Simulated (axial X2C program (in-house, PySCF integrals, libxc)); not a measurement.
**Relativistic diatomic calculation, with input and output: NiNa**

NiNa, single determinant with Ω = 5/2 (not the lowest found). Computed at this level: PBE0, two-component X2C with atomic mean-field Coulomb and Gaunt terms, Ni dyall-cv3z, Na dyall-cv3z (cores contracted) (axial X2C program (in-house, PySCF integrals, libxc)).

## Results in brief

- outcome: converged
- bond length rₑ: 2.572 Å
- ωₑ: 218.6 cm⁻¹
- energy at the minimum: −1682.36598 hartree
- depth below the fragments: 1.25 eV
- hardware: 1 thread of Intel Xeon (Granite Rapids), 128 GiB of memory available, shared host
- wall time: 5.3 s
- peak memory: 0.68 GiB

## Notes

To bear in mind: 9 of the 10 points asked for were kept.

## Input
```
{"zs": [28, 11], "q": 0, "bas": ["dyall-cv3z", "dyall-cv3z"], "levels": ["PBE0", "HF", "BHandHLYP"], "cc": true, "r0": 2.65, "thr": -1.0, "nmax": 90, "npts": 10, "nst": 2, "ntry": 6}
```

The line is the task of a batch: nuclear charges, charge, bases, the levels to run, a first guess of the distance and further settings. This report covers PBE0 with spin-orbit coupling. The log is that of the reference distance 2.636 Å.

The run was one of a batch that the task file lists, launched with:
```bash
python <driver script> task.json out
```

## The program's output
```
two-component X2C + atomic mean field  PBE0
basis functions 177  fitting functions 922  grid points 5083
iter        total energy     max residual
   1      -1682.355752341     1.14e-01
   2      -1682.365764261     5.06e-04
   3      -1682.365768731     3.47e-04
   4      -1682.365768935     3.03e-04
   5      -1682.365770582     5.58e-05
   6      -1682.365770635     2.57e-05
   7      -1682.365770643     4.12e-06
converged
one-electron -2465.25968389  Coulomb 799.60134380  exact exchange -19.09570219  xc functional -58.97803287  nuclear repulsion 61.83102464  atomic mean-field constant -0.46472013
```

## The points of the curve

```tsv
R (Å)	E (hartree)	dipole (D; origin at the first atom, positive when the second is positive)	highest filled (eV)	lowest empty (eV)
2.293	−1682.360534	4.36	−4.51	−1.32
2.399	−1682.364099	4.54	−4.43	−1.37
2.478	−1682.365463	4.68	−4.38	−1.42
2.557	−1682.365970	4.81	−4.33	−1.46
2.636	−1682.365771	4.94	−4.28	−1.50
2.728	−1682.364844	5.09	−4.24	−1.56
2.821	−1682.363350	5.24	−4.20	−1.61
2.939	−1682.360796	5.41	−4.17	−1.68
3.084	−1682.357060	5.60	−4.13	−1.77
```

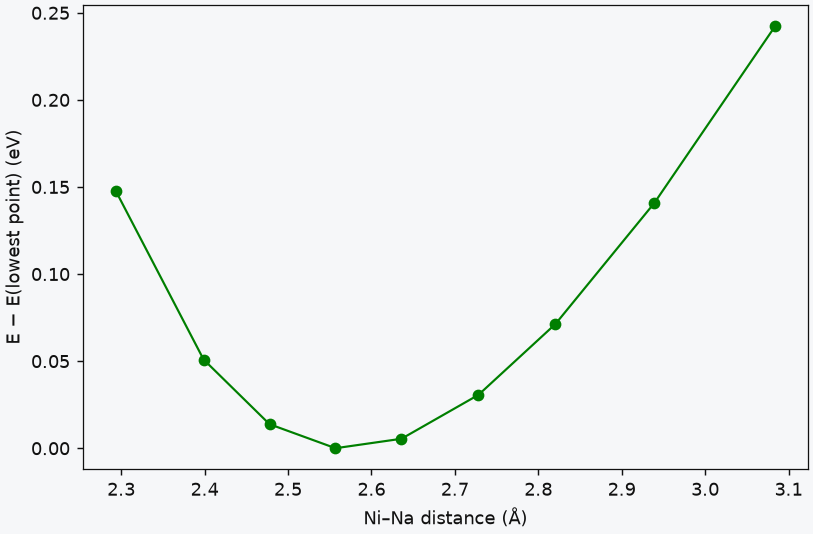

Fig. 1: Energy at 9 bond lengths, for one set of occupations held fixed; the line joins the points. A polynomial of degree 6 through 9 points gives rₑ = 2.572 Å, ωₑ = 218.6 cm⁻¹, ωₑxₑ = 0.72 cm⁻¹ and Bₑ = 0.1549 cm⁻¹. The minimum lies 1.25 eV below Ni + Na, each computed as one determinant at the same level.

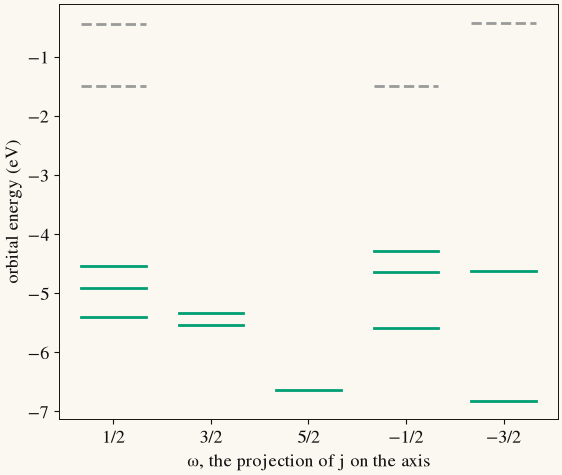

Fig. 2: Orbital energies near the frontier at 2.64 Å, filled (solid) and empty (dashed). The highest filled spinor (−1/2; 44 % Ni d, 32 % Ni s) lies at −4.28 eV, the lowest empty one (−1/2; 39 % Na p, 33 % Na s) at −1.50 eV.
